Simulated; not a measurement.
# Electron bands of 2H-WTe₂ bilayer, 2H (AA')

2H-WTe₂ bilayer, 2H (AA'); a = 3.443 Å in the plane. The bands below were calculated with the PBEsol functional (a plane-wave cutoff of 420 eV and 18 × 18 × 1 k-points). Zero is the top of the valence band.

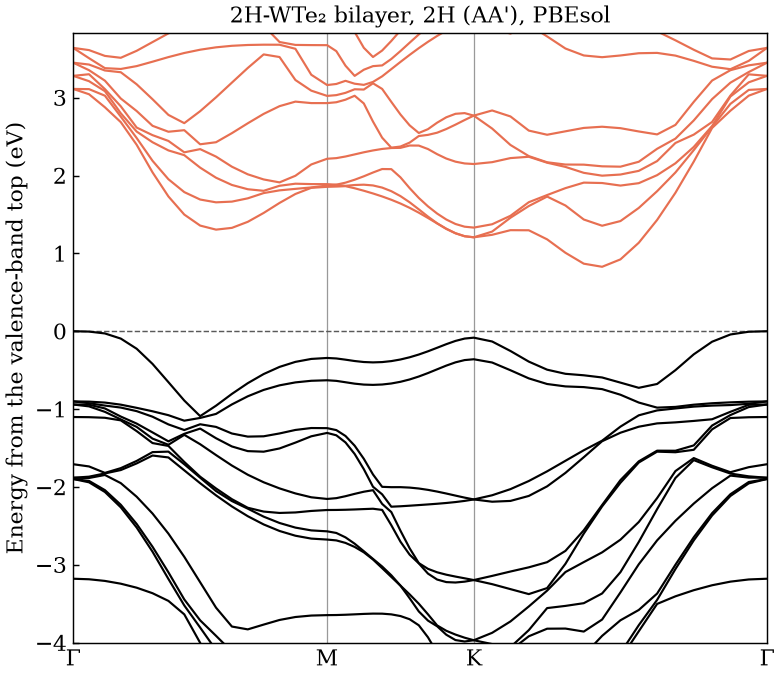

Along this path the valence-band top lies at Γ and the conduction-band bottom between K and Γ (about 44 % of the way from K). The gap between them is 0.83 eV and indirect; the smallest vertical gap is 1.29 eV, at K. Spin–orbit coupling is left out.

The run (SCF, bands and DOS, PBEsol-D3(BJ), Te2W, 6 atoms, k-mesh 18×18×1, cutoff 420 eV) took 28 s on 4 threads of Intel Xeon Platinum 8488C (Sapphire Rapids), shared host.
